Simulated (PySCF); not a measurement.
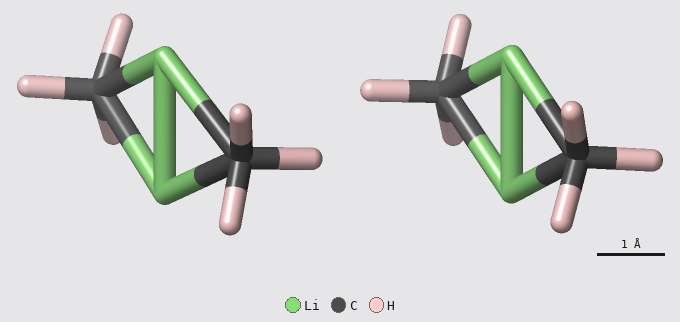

Two geometries of C2H6Li2, drawn at one scale. One is the start of a relaxation, the other its converged end. A stick model, seen from a free direction.

The calculation used PBE0-D3(BJ)/def2-SVP geometry optimisation, gas phase (PySCF). 

**Which geometry has the lower energy?**

The right one is the relaxed one. The start comes from GFN2-xTB. Over 9 geometry steps the energy falls by 11.1 kJ/mol. Largest force component: 1 eV/Å at the start, 0.019 eV/Å at the end. The forces were under the threshold at step 4 (counted from 0), but the run went on from there. The atom that moves furthest after the best rigid fit is an H atom (0.19 Å). Largest moves by element: H 0.19 Å, Li 0.13 Å, C 0.12 Å. Some distances before and after: C–Li 2.200 → 2.098 Å, C–H 1.091 → 1.110 Å. Among the angles between lasting bonds that change: Li–C–H 105.7° → 110.7°, Li–C–H 111.7° → 116.5°, Li–C–H 133.2° → 137.2°.

The PBE0-D3(BJ)/def2-SVP geometry optimisation behind this (10 atoms in its input) took 12 s on one thread (processor not recorded).
